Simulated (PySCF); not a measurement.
Run report: C10H14, NMR shielding calculation

The run: NMR shielding calculation of C10H14 (tert-butylbenzene). Method and program: GIAO PBE0/pcSseg-1 NMR shielding, non-relativistic, IEF-PCM chloroform (PySCF 2.14.0).

The geometry comes from this level: GFN2-xTB. Figures and captions count atoms from 1; the log counts them from 0 in places.

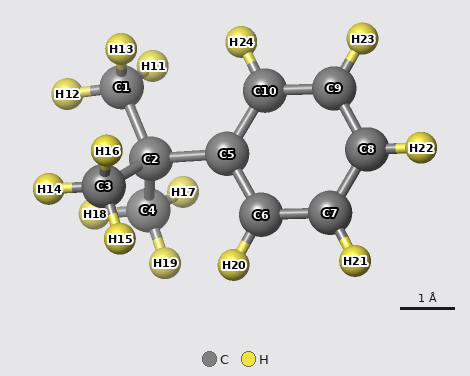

*The structure (ball-and-stick view, seen at a tilt; atoms are numbered from 1 in the order of the input).*

The input
```
{"job": {"xc": "PBE0", "basis": "pcSseg-1", "solvent": "chloroform", "kind": "nmr", "pop": true}, "charge": 0, "multiplicity": 1}
C     -1.550626     1.619604    -0.058408
C     -1.120312     0.157616     0.089158
C     -1.724238    -0.388523     1.390644
C     -1.671619    -0.625475    -1.110716
C      0.390868    -0.009480     0.136927
C      0.933975    -1.285534     0.268698
C      2.300473    -1.485895     0.316661
C      3.165736    -0.408829     0.233390
C      2.643737     0.864133     0.102319
C      1.273231     1.060570     0.054721
H     -1.168978     2.049374    -0.981717
H     -2.637075     1.675656    -0.086821
H     -1.206555     2.216567     0.783093
H     -2.804244    -0.256686     1.387557
H     -1.511610    -1.446831     1.513383
H     -1.313835     0.143084     2.246821
H     -1.223891    -0.262350    -2.033604
H     -2.750279    -0.499677    -1.177331
H     -1.458321    -1.687184    -1.023826
H      0.283929    -2.145384     0.336061
H      2.691927    -2.487997     0.419515
H      4.234418    -0.561602     0.270461
H      3.305879     1.715796     0.036078
H      0.905675     2.068813    -0.048137
```

The first line tells a small driver script what to run in PySCF; the rest is the geometry in Å.

Launched with:
```bash
OMP_NUM_THREADS=1 python <driver script> task.json out
```

What the program printed
```
coarse grid: 19544 points
cycle   1  E = -388.8518653574  dE =  1.427e+00  |g| = 4.794e-01  |ddm| = 4.550e+00
cycle   2  E = -388.8540303414  dE = -2.165e-03  |g| = 4.881e-01  |ddm| = 1.067e+00
cycle   3  E = -388.9166639555  dE = -6.263e-02  |g| = 2.509e-02  |ddm| = 4.928e-01
cycle   4  E = -388.9167118795  dE = -4.792e-05  |g| = 2.109e-02  |ddm| = 5.364e-02
cycle   5  E = -388.9168201213  dE = -1.082e-04  |g| = 5.222e-03  |ddm| = 2.646e-02
cycle   6  E = -388.9168262022  dE = -6.081e-06  |g| = 1.752e-03  |ddm| = 6.494e-03
final grid: 187288 points
cycle   7  E = -388.9786595852  dE = -8.948e-05  |g| = 1.063e-02  |ddm| = 8.867e-02
cycle   8  E = -388.9786552159  dE =  4.369e-06  |g| = 1.152e-02  |ddm| = 2.227e-02
cycle   9  E = -388.9786893489  dE = -3.413e-05  |g| = 1.017e-03  |ddm| = 1.087e-02
cycle  10  E = -388.9786895705  dE = -2.216e-07  |g| = 4.296e-04  |ddm| = 1.379e-03
cycle  11  E = -388.9786896172  dE = -4.670e-08  |g| = 1.216e-04  |ddm| = 5.922e-04
cycle  12  E = -388.9786896209  dE = -3.646e-09  |g| = 3.958e-05  |ddm| = 1.584e-04
cycle  13  E = -388.9786896213  dE = -3.699e-10  |g| = 5.474e-06  |ddm| = 4.302e-05
```

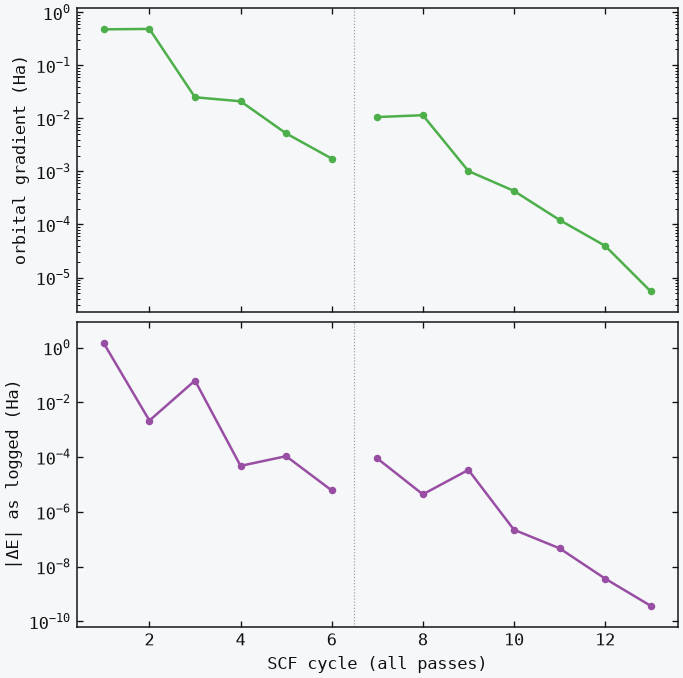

*Convergence of the self-consistent field: orbital gradient and size of the energy change against the SCF cycle. The dotted line marks the change from a coarse to the final integration grid.*

The first 6 cycles use a coarse grid, the final grid takes over at cycle 7, and the field converges after 13 cycles in all.

```
converged SCF energy = -388.9786896213

GIAO shielding tensors (ppm)
atom      isotropic    diamagn.    paramagn.     s11        s22        s33       span
  0 C      157.106     248.962     -91.856    144.841    145.398    181.079     36.238
  1 C      150.086     240.825     -90.739    143.502    148.184    158.570     15.068
  2 C      152.612     248.201     -95.588    131.612    143.795    182.430     50.817
  3 C      152.632     248.517     -95.886    131.628    143.818    182.448     50.820
  4 C       29.338     261.677    -232.339    -58.103    -24.059    170.177    228.281
  5 C       53.846     252.741    -198.894    -53.510     37.213    177.837    231.347
  6 C       53.097     253.602    -200.506    -58.392     40.076    177.606    235.998
  7 C       55.902     255.050    -199.149    -52.575     40.858    179.422    231.997
  8 C       53.072     253.527    -200.455    -57.573     39.433    177.357    234.930
  9 C       57.833     250.144    -192.311    -46.553     42.435    177.618    224.171
 10 H       30.123      32.120      -1.997     26.032     28.052     36.286     10.255
 11 H       30.522      31.319      -0.797     26.247     29.091     36.227      9.980
 12 H       30.123      32.049      -1.926     26.031     28.053     36.286     10.256
 13 H       30.494      31.418      -0.924     26.317     28.249     36.916     10.599
 14 H       30.055      31.999      -1.944     25.051     29.388     35.726     10.675
 15 H       30.598      31.393      -0.795     27.225     28.315     36.254      9.029
 16 H       30.598      31.684      -1.086     27.225     28.312     36.256      9.031
 17 H       30.494      31.694      -1.200     26.316     28.251     36.915     10.599
 18 H       30.054      32.263      -2.208     25.048     29.388     35.727     10.679
 19 H       23.748      34.550     -10.802     19.440     21.114     30.691     11.251
 20 H       23.920      30.375      -6.455     20.221     24.399     27.140      6.919
 21 H       24.079      29.304      -5.225     20.608     25.223     26.406      5.799
 22 H       23.970      30.116      -6.146     20.237     24.540     27.133      6.896
 23 H       24.034      34.573     -10.538     18.978     22.221     30.905     11.927
```

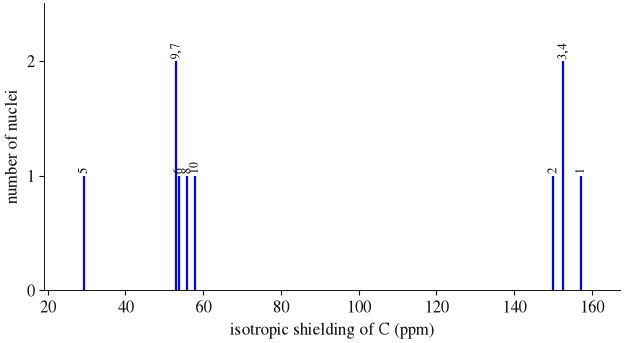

*Isotropic shieldings of the carbon nuclei in this fixed geometry, labelled by atom number; shielding grows to the right, so chemical shift grows to the left.*

The least shielded is C5 (29.3 ppm), the most shielded C1 (157.1 ppm).

Summary

| quantity | value |
| --- | --- |
| outcome | converged |
| total energy | −388.978690 hartree |
| HOMO | −7.03 eV |
| LUMO | −0.13 eV |
| dipole moment | 0.59 D |
| isotropic shielding, C | 29.3 to 157.1 ppm |
| isotropic shielding, H | 23.7 to 30.6 ppm |
| hardware | 1 CPU thread, shared host |
| wall time | 57 s |
| peak memory | 1.3 GiB |

Hardware used: one thread of Arm Neoverse V2. The machine was shared with other jobs.
